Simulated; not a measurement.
# How the conductance of ZrB2/MoSe2/Hf changes with thickness, part 5 of 6

Aim: the conductance of ZrB2/MoSe2/Hf junctions as the barrier thickens. The lower electrode is ZrB2 AlB2(0001), the upper one Hf hcp(0001); the barrier is MoSe2 3R layers (two layers in the relaxed core). In the first transport cell, after relaxation, the nearest pair of electrode and barrier is B–Se at 3.25 Å, at a slant, too long for a bond, at the lower face and Hf–Se at 2.73 Å, along the normal, at the upper one. A gap without bonds adds to the barrier. All share a net of side 3.18 Å, which strains the lower electrode by +0.0 %, the upper one by -0.6 % and the barrier by -3.6 %, against typed lattice constants near PBE's. The first steps treat the bulk electrodes alone.

PBE+D3(BJ) DFT, plane waves, PAW files (the session's first sound run).

So far, transmission at the Fermi level (a spin, zone mean): step 5 (transmission over a wide range of energy) 3.3e-4; step 6 (conductance on a fine mesh, atomic planes in the barrier 3, gap between the …) 0.0186; step 7 (conductance, 40 atoms) 0.00203. Also channels of the lower lead: step 5 0.340; step 7 0.288.

**8. Conductance, atomic planes in the barrier 9, gap between the electrodes 21.72 Å**

Level of this step: PBE DFT, plane waves, PAW files; ballistic transmission by layer matching between semi-infinite leads.

System of this step: ZrB2/MoSe2/Hf. The cell holds 43 atoms: 16 B, 7 Zr, 6 Se, 3 Mo and 11 Hf. Its edges and angles: a = 3.180 Å, b = 3.180 Å, c = 85.039 Å, α = 90.0°, β = 90.0°, γ = 120.0°. Regions: left electrode, 23 atoms (16 B and 7 Zr); barrier, 9 atoms (6 Se and 3 Mo); right electrode, 11 atoms (11 Hf). Vacuum lies along c.

Barrier layers are added or taken out in the middle, and the relaxed faces stay.

File input.yaml:

```yaml
crystal:
  lattice:
    - [3.18, 0.0, 0.0]
    - [-1.59, 2.753960784, 0.0]
    - [0.0, 0.0, 85.0393770851]
  atoms:
    - { symbol: B, position: [0.33333333, 0.66666667, 0.082314808] }
    - { symbol: B, position: [0.66666667, 0.33333333, 0.082314808] }
    - { symbol: Zr, position: [0.0, 0.0, 0.1028304771] }
    - { symbol: B, position: [0.33333333, 0.66666667, 0.1233461462] }
    - { symbol: B, position: [0.66666667, 0.33333333, 0.1233461462] }
    - { symbol: Zr, position: [0.0, 0.0, 0.1438618153] }
    - { symbol: B, position: [0.33333333, 0.66666667, 0.1643774843] }
    - { symbol: B, position: [0.66666667, 0.33333333, 0.1643774843] }
    - { symbol: Zr, position: [0.0, 0.0, 0.1848931534] }
    - { symbol: B, position: [0.33333333, 0.66666667, 0.2054088225] }
    - { symbol: B, position: [0.66666667, 0.33333333, 0.2054088225] }
    - { symbol: Zr, position: [0.0, 0.0, 0.2259244916] }
    - { symbol: B, position: [0.33333333, 0.66666667, 0.2464401606] }
    - { symbol: B, position: [0.66666667, 0.33333333, 0.2464401606] }
    - { symbol: Zr, position: [0.0, 0.0, 0.2669558297] }
    - { symbol: B, position: [0.33333333, 0.66666667, 0.2874714988] }
    - { symbol: B, position: [0.66666667, 0.33333333, 0.2874714988] }
    - { symbol: Zr, position: [0.0, 0.0, 0.3079871679] }
    - { symbol: B, position: [0.33333333, 0.66666667, 0.3285028369] }
    - { symbol: B, position: [0.66666667, 0.33333333, 0.3285028369] }
    - { symbol: Zr, position: [0.0, 0.0, 0.349018506] }
    - { symbol: B, position: [0.33333333, 0.66666667, 0.3683971964] }
    - { symbol: B, position: [0.66666667, 0.33333333, 0.3682682912] }
    - { symbol: Se, position: [0.0, 0.0, 0.3999108354] }
    - { symbol: Mo, position: [0.66666667, 0.33333333, 0.4201489321] }
    - { symbol: Se, position: [0.0, 0.0, 0.4402462872] }
    - { symbol: Se, position: [0.66666667, 0.33333333, 0.4755526341] }
    - { symbol: Mo, position: [0.33333333, 0.66666667, 0.4956764701] }
    - { symbol: Se, position: [0.66666667, 0.33333333, 0.5157738251] }
    - { symbol: Se, position: [0.33333333, 0.66666667, 0.5510801721] }
    - { symbol: Mo, position: [0.0, 0.0, 0.571204008] }
    - { symbol: Se, position: [0.33333333, 0.66666667, 0.5915918219] }
    - { symbol: Hf, position: [0.33333333, 0.66666667, 0.6237325544] }
    - { symbol: Hf, position: [0.0, 0.0, 0.6523749204] }
    - { symbol: Hf, position: [0.33333333, 0.66666667, 0.6818538395] }
    - { symbol: Hf, position: [0.0, 0.0, 0.7113327586] }
    - { symbol: Hf, position: [0.33333333, 0.66666667, 0.7408116776] }
    - { symbol: Hf, position: [0.0, 0.0, 0.7702905967] }
    - { symbol: Hf, position: [0.33333333, 0.66666667, 0.7997695157] }
    - { symbol: Hf, position: [0.0, 0.0, 0.8292484348] }
    - { symbol: Hf, position: [0.33333333, 0.66666667, 0.8587273538] }
    - { symbol: Hf, position: [0.0, 0.0, 0.8882062729] }
    - { symbol: Hf, position: [0.33333333, 0.66666667, 0.917685192] }
kpoints:
  mp_grid: { grid: [12, 12, 1] }
scf:
  occupations: { method: fermi_dirac, width: 0.1 }
  max_iter: 150
hamiltonian:
  xc: pbe
output:
  transmission:
    kmesh: [30, 30]
    e_range: [-0.26, 0.27]
    de: 0.0375
    leads: [[9, 12], [37, 39]]
```

Launch:

```
dft run input.yaml --threads 4 --pin off --max-ram 10240MiB --backend cpu --events-out ev --progress --plain --runs-dir out
```

Numbers of over 12 decimals in the logs are rounded to 6 here.

What it wrote:

```text
[...]
Crystal: 43 atoms, lattice volume = 744.740 Å³
Basis set: ecut = 420 eV, 14649 PW (Γ)
Bands: 334, of which v1, the nominal top of the filled ones, is band 278 counted from 1 (277 counted from 0)
Symmetry: 6 space group operations
[...]
k-points: 19 of 144 (time reversal used)
[...]
channels       : 2.877778e-1 a spin
[...]
slowest decay  : 0.0232 /Å at (0.1000, 0.0667)
[...]
filled         : 26.2 meV under the level at which it is neutral
    channels       : 6.866667e-1 a spin
[...]
slowest decay  : 0.0599 /Å at (0.4333, 0.1333)
  junction   : crystal 0 to crystal 1, 21.13 to 62.44 Å
    transmission   : 1.729589e-5 a spin
[...]
resistance     : 7.5005e1 Ω µm² beyond half of each lead's own
[key lines of the parts left out:]
SCF converged after 17 iterations
Free energy (F): -252421.216595 eV
Fermi energy:    13.674144 eV
```

Run time: 11 min. Hardware: 4 threads of Arm Neoverse V1, shared host; peak memory 6.4 GiB.

G = 1.3e10 S/m² (1/G = 75.0 Ω µm²), 0.0076 times the step before of this kind. The largest error estimate is 201 %, from the leads' potential steps. In the worse lead the potential repeats within 57 meV, which the program flags as too much for a lead, so G carries that doubt.

**9. Comparing the runs**

Times are for 4 threads of Arm Neoverse V1, shared host. The runs compared:

| no. | gap between the electrodes (Å) | junction conductance (S/m²) | resistance-area product beyond the leads (Ω um²) | time | memory (GiB) |
| --- | --- | --- | --- | --- | --- |
| 1 | 8.87 | 1.66e13 | 0.05754 | 6.9 min | 5.0 |
| 2 | 15.3 | 1.76e12 | 0.5644 | 8.3 min | 5.7 |
| 3 | 21.72 | 1.33e10 | 75.00 | 11 min | 6.4 |

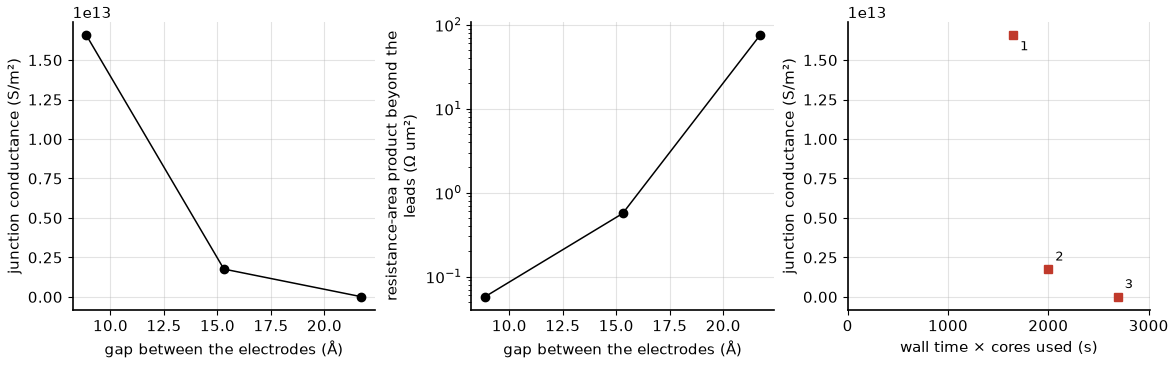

The series as plots; the last panel sets the first result against cost, with the runs numbered as in the table.

The runs together. The transmission, zone mean by energy, zero at the Fermi level:

| energy (eV) | 8.87 | 15.3 | 21.72 |
| --- | --- | --- | --- |
| -0.260 | 3.2e-4 | 7.5e-6 | 2.2e-7 |
| -0.223 | 4.2e-4 | 1.1e-5 | 3.4e-7 |
| -0.185 | 0.00168 | 1.7e-5 | 5.1e-7 |
| -0.147 | 0.00299 | 0.00368 | 2.1e-5 |
| -0.110 | 0.0144 | 0.00111 | 1.0e-5 |
| -0.072 | 0.0191 | 0.00313 | 1.3e-5 |
| -0.035 | 0.0187 | 0.00227 | 1.6e-5 |
| 0.003 | 0.0186 | 0.00203 | 1.7e-5 |
| 0.040 | 0.0190 | 0.00156 | 1.3e-5 |
| 0.077 | 0.0210 | 0.00142 | 1.3e-5 |
| 0.115 | 0.0180 | 0.00122 | 9.4e-6 |
| 0.152 | 0.0197 | 0.00132 | 1.5e-5 |
| 0.190 | 0.0219 | 0.00146 | 2.5e-5 |
| 0.228 | 0.0251 | 0.00168 | 4.8e-5 |
| 0.265 | 0.0282 | 0.00185 | 7.3e-5 |

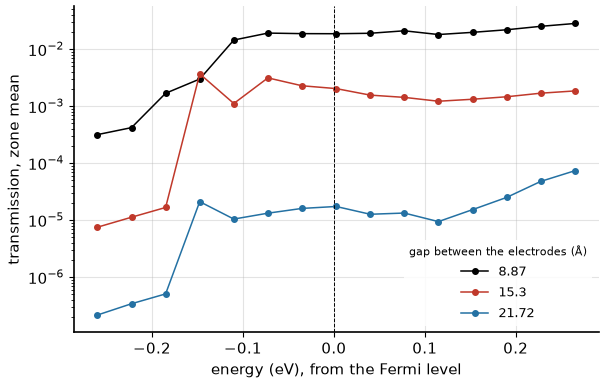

Transmission, zone mean against energy.

**10. Decay with thickness**

This step: Fit of the logarithm of the conductance against the barrier's thickness, from PBE DFT, plane waves, PAW files.

No new run: the logarithm is fitted against the thickness.

Numbers from this step:

```
decay constant of the conductance : 0.55 Å⁻¹
r.m.s. misfit of ln G             : 0.62
```

From the end points alone, β = ln(1.66e+13 / 1.33e+10) / 12.85 Å = 7.13 / 12.85 Å = 0.55 Å⁻¹. One end point carries an error estimate of 201 %; a factor of 3.0 on it would move β by 0.09 Å⁻¹.

**11. A check of the settings, 40 atoms**

This step: PBE DFT, plane waves, PAW files; ballistic transmission by layer matching between semi-infinite leads; changed: output.transmission.e_range = [-5, 2], output.transmission.de = 0.05.

System of this step: ZrB2/MoSe2/Hf. The cell holds 40 atoms: 16 B, 7 Zr, 4 Se, 2 Mo and 11 Hf. Cell: a = 3.180 Å, b = 3.180 Å, c = 78.617 Å, α = 90.0°, β = 90.0°, γ = 120.0°. Regions: left electrode, 23 atoms (16 B and 7 Zr); barrier, 6 atoms (4 Se and 2 Mo); right electrode, 11 atoms (11 Hf). Vacuum lies along c.

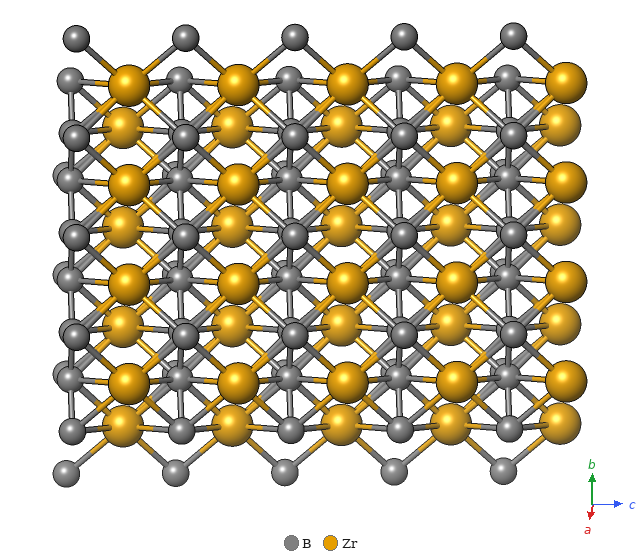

The cell of this step (boron grey, zirconium orange, selenium red, molybdenum blue, hafnium green). Drawn is a stretch of 16 Å of the 65 Å that the atoms span along c, seen along the normal of the bc plane, with neighbouring cells across it.

This run repeats an earlier one, its twin (the spectrum run, 6 atomic planes between the electrodes), with two settings changed (output.transmission.e_range, output.transmission.de; files written aside). It is meant to test what the energy window and step decide. Where the input is shown as a difference, that is against the step before, not the twin.

File input.yaml:

```yaml
crystal:
  lattice:
    - [3.18, 0.0, 0.0]
    - [-1.59, 2.753960784, 0.0]
    - [0.0, 0.0, 78.616562306]
  atoms:
    - { symbol: B, position: [0.33333333, 0.66666667, 0.089039762] }
    - { symbol: B, position: [0.66666667, 0.33333333, 0.089039762] }
    - { symbol: Zr, position: [0.0, 0.0, 0.11123152] }
    - { symbol: B, position: [0.33333333, 0.66666667, 0.1334232779] }
    - { symbol: B, position: [0.66666667, 0.33333333, 0.1334232779] }
    - { symbol: Zr, position: [0.0, 0.0, 0.1556150358] }
    - { symbol: B, position: [0.33333333, 0.66666667, 0.1778067937] }
    - { symbol: B, position: [0.66666667, 0.33333333, 0.1778067937] }
    - { symbol: Zr, position: [0.0, 0.0, 0.1999985516] }
    - { symbol: B, position: [0.33333333, 0.66666667, 0.2221903095] }
    - { symbol: B, position: [0.66666667, 0.33333333, 0.2221903095] }
    - { symbol: Zr, position: [0.0, 0.0, 0.2443820674] }
    - { symbol: B, position: [0.33333333, 0.66666667, 0.2665738254] }
    - { symbol: B, position: [0.66666667, 0.33333333, 0.2665738254] }
    - { symbol: Zr, position: [0.0, 0.0, 0.2887655833] }
    - { symbol: B, position: [0.33333333, 0.66666667, 0.3109573412] }
    - { symbol: B, position: [0.66666667, 0.33333333, 0.3109573412] }
    - { symbol: Zr, position: [0.0, 0.0, 0.3331490991] }
    - { symbol: B, position: [0.33333333, 0.66666667, 0.355340857] }
    - { symbol: B, position: [0.66666667, 0.33333333, 0.355340857] }
    - { symbol: Zr, position: [0.0, 0.0, 0.3775326149] }
    - { symbol: B, position: [0.33333333, 0.66666667, 0.3984945052] }
    - { symbol: B, position: [0.66666667, 0.33333333, 0.3983550688] }
    - { symbol: Se, position: [0.0, 0.0, 0.4325827451] }
    - { symbol: Mo, position: [0.66666667, 0.33333333, 0.4544742535] }
    - { symbol: Se, position: [0.0, 0.0, 0.4762135221] }
    - { symbol: Se, position: [0.66666667, 0.33333333, 0.5144043264] }
    - { symbol: Mo, position: [0.33333333, 0.66666667, 0.5361722392] }
    - { symbol: Se, position: [0.66666667, 0.33333333, 0.5582256964] }
    - { symbol: Hf, position: [0.66666667, 0.33333333, 0.592992262] }
    - { symbol: Hf, position: [0.33333333, 0.66666667, 0.6239746517] }
    - { symbol: Hf, position: [0.66666667, 0.33333333, 0.655861939] }
    - { symbol: Hf, position: [0.33333333, 0.66666667, 0.6877492264] }
    - { symbol: Hf, position: [0.66666667, 0.33333333, 0.7196365138] }
    - { symbol: Hf, position: [0.33333333, 0.66666667, 0.7515238011] }
    - { symbol: Hf, position: [0.66666667, 0.33333333, 0.7834110885] }
    - { symbol: Hf, position: [0.33333333, 0.66666667, 0.8152983759] }
    - { symbol: Hf, position: [0.66666667, 0.33333333, 0.8471856632] }
    - { symbol: Hf, position: [0.33333333, 0.66666667, 0.8790729506] }
    - { symbol: Hf, position: [0.66666667, 0.33333333, 0.910960238] }
kpoints:
  mp_grid: { grid: [12, 12, 1] }
scf:
  occupations: { method: fermi_dirac, width: 0.1 }
  max_iter: 150
hamiltonian:
  xc: pbe
output:
  transmission:
    kmesh: [12, 12]
    e_range: [-5, 2]
    de: 0.05
    leads: [[9, 12], [34, 36]]
  dos: { projected: true, e_range: [-6, 5], de: 0.05 }
  write_potential: true
  write_density: true
  volumetric_format: npy
```

What it wrote:

```text
[...]
Crystal: 40 atoms, lattice volume = 688.492 Å³
Basis set: ecut = 420 eV, 13547 PW (Γ)
Bands: 306, of which v1, the nominal top of the filled ones, is band 255 counted from 1 (254 counted from 0)
Symmetry: 6 space group operations
[...]
k-points: 19 of 144 (time reversal used)
[...]
SCF iter   1: F=—  HF=-236526.405948 eV  |F-HF|=—  |Δ(HF+E_count)|=         —  Δρ=1.27e-2  dr2=1.59e2  ethr=1.77e-3  ⟨swp⟩=7.2  Hψ=22401  notcnv=0  defer=103
[...]
SCF iter  13: F=-236525.236631 eV  HF=-236525.236631 eV  |F-HF|=4.04e-8  |Δ(HF+E_count)|=   2.52e-8  Δρ=1.25e-6  dr2=6.14e-8  ethr=1.96e-11  ⟨swp⟩=14.1  Hψ=20911  notcnv=0
SCF 1 converged in 13 iterations: F = -236525.236631 eV  dr2 = 6.14e-8
[...]
transmission: 128 of 1273 steps passed
transmission: 258 of 1273 steps passed
[...]
transmission: 1273 of 1273 steps passed
[...]
SCF converged after 13 iterations
Free energy (F): -236525.236631 eV
[...]
Internal energy: -236524.663559 eV  (E = F + TS)
E sigma→0 (E₀):  -236524.950095 eV
Entropy (-TS):   -0.573072 eV (-14.327 meV/atom)
Fermi energy:    13.658127 eV
[...]
--- Band table (eV; the first three rows and the last of 19) ---
  k-point 0: bands = [... 251 lower, 14.3277, 14.4748, 14.4783, 14.6280, 14.6280, 14.6352, 14.6352, 14.7050, ... 47 higher]
  k-point 1: bands = [... 251 lower, 14.3384, 14.3579, 14.4109, 14.4650, 14.4954, 14.5467, 14.5989, 14.6244, ... 47 higher]
  k-point 2: bands = [... 251 lower, 13.7214, 13.7788, 13.9478, 13.9922, 14.0481, 14.2444, 14.2492, 14.3886, ... 47 higher]
  k-point 18: bands = [... 251 lower, 13.2349, 13.5110, 13.5379, 13.5706, 13.6636, 13.6776, 13.7042, 13.7956, ... 47 higher]
--- Transmission ---
  basis      : 85 plane waves across, 67 finite elements along
  points     : 19, standing for a mesh of 12 x 12
[...]
channels       : 3.402778e-1 a spin
[...]
slowest decay  : 0.1111 /Å at (0.2500, 0.1667)
[...]
channels       : 7.500000e-1 a spin
[...]
slowest decay  : 0.1036 /Å at (0.2500, 0.1667)
  junction   : crystal 0 to crystal 1, 20.78 to 56.02 Å
    transmission   : 3.347820e-4 a spin
[...]
```

It took 9.9 min on 4 threads; peak memory 6.8 GiB; 39 min of CPU time.

Numbers from this step:

```
free energy                                         : -236525.2366 eV
Fermi energy                                        : 13.66 eV
transmission at the Fermi level (a spin, zone mean) : 3.35e-4
channels of the lower lead                          : 0.3403
channels of the upper lead                          : 0.75
potential step in the lower lead                    : 55.8 meV
potential step in the upper lead                    : 25.2 meV
```

One spin. Transmission, zone mean against energy, zero at the Fermi level:

| energy (eV) | transmission, zone mean |
| --- | --- |
| -5.000 | 0.0547 |
| -4.500 | 0.0966 |
| -4.200 | 0.188 |
| -4.000 | 0.105 |
| -3.600 | 0.199 |
| -3.500 | 0.117 |
| -3.000 | 0.0685 |
| -2.500 | 9.1e-5 |
| -2.000 | 9.2e-4 |
| -1.500 | 0.0117 |
| -1.000 | 0.00607 |
| -0.500 | 6.2e-7 |
| 0.000 | 3.3e-4 |
| 0.500 | 0.00375 |
| 1.000 | 0.0286 |
| 1.500 | 0.183 |
| 1.650 | 0.280 |
| 1.800 | 0.280 |
| 2.000 | 0.245 |

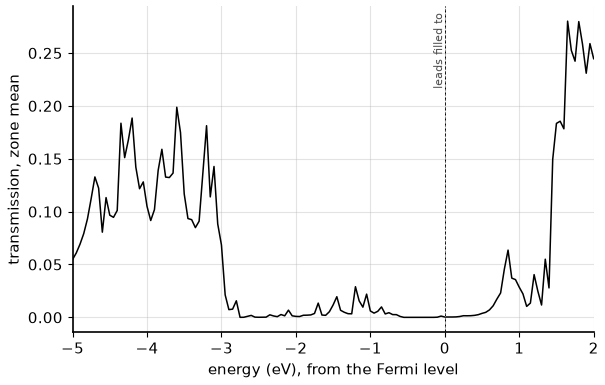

Transmission, zone mean against energy.

One spin. Table of open channels, zone mean by energy, zero at the Fermi level:

| energy (eV) | lower lead | upper lead |
| --- | --- | --- |
| -5.000 | 0.396 | 0.382 |
| -4.500 | 0.653 | 0.424 |
| -4.000 | 0.882 | 0.590 |
| -3.500 | 1.40 | 0.792 |
| -3.000 | 0.965 | 0.854 |
| -2.500 | 0.611 | 0.708 |
| -2.000 | 0.75 | 0.576 |
| -1.500 | 0.771 | 0.868 |
| -1.000 | 0.646 | 1.52 |
| -0.500 | 0.174 | 0.333 |
| 0.000 | 0.340 | 0.75 |
| 0.500 | 0.688 | 1.22 |
| 1.000 | 1.03 | 1.53 |
| 1.500 | 1.41 | 1.19 |
| 2.000 | 1.69 | 0.993 |

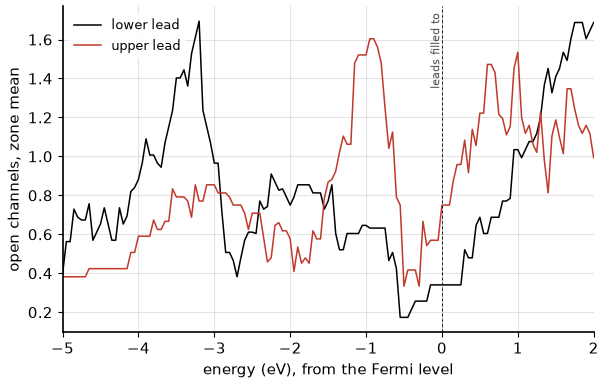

Open channels, zone mean against energy.

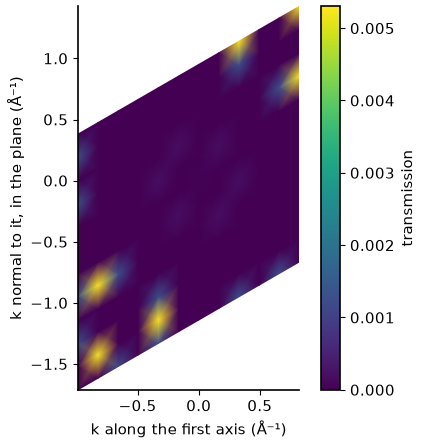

Transmission over k1 and k2. At 0.0000 eV from the Fermi level.

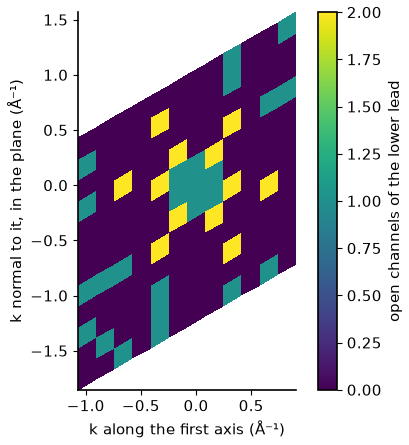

Open channels of the lower lead over k1 and k2. At 0.0000 eV from the Fermi level.

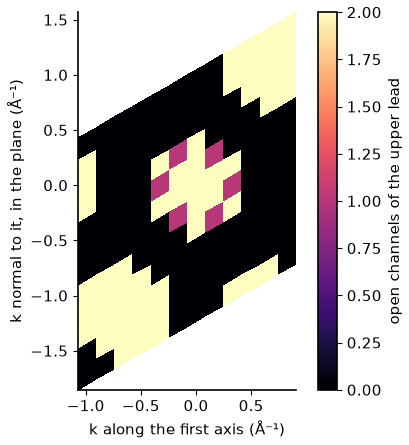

Open channels of the upper lead over k1 and k2. At 0.0000 eV from the Fermi level.

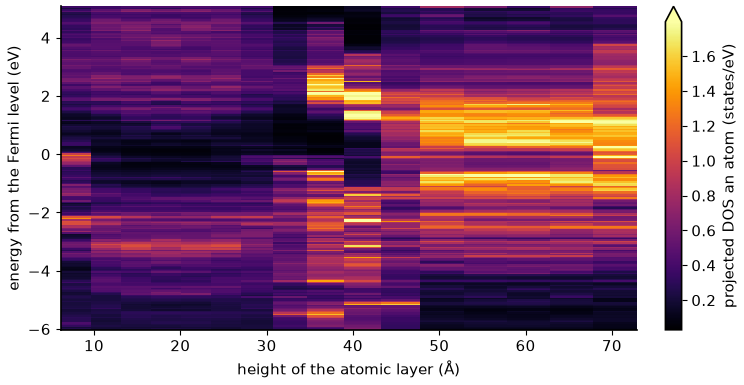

Projected DOS an atom over height of the atomic layer and energy from the Fermi level. Layers: B2 Zr B2 Zr B2 Zr B2 Zr B2 Zr B2 Zr B2 Zr B2 Se Mo Se Se Mo Se Hf Hf Hf Hf Hf Hf Hf Hf Hf Hf Hf; projections on atoms miss part of the total, and the computed bands can run out at the top of the range; a column is the mean of 2 neighbouring layers, the last of those left over.

The transmission at the Fermi level, both spins, is 6.7e-4 against 6.7e-4 in the twin: no change within 1 %.

(Continued in part 6 of 6.)

[Logs are printed without paths, hosts, clocks, repeated set-up lines and the standing remarks that a program may print on its own settings, such as how far it seeks lower states.]

[Hosts, paths, dates, database ids (printed as entryN), source tags and the programs' standing remarks are cut or masked in the printed files.]
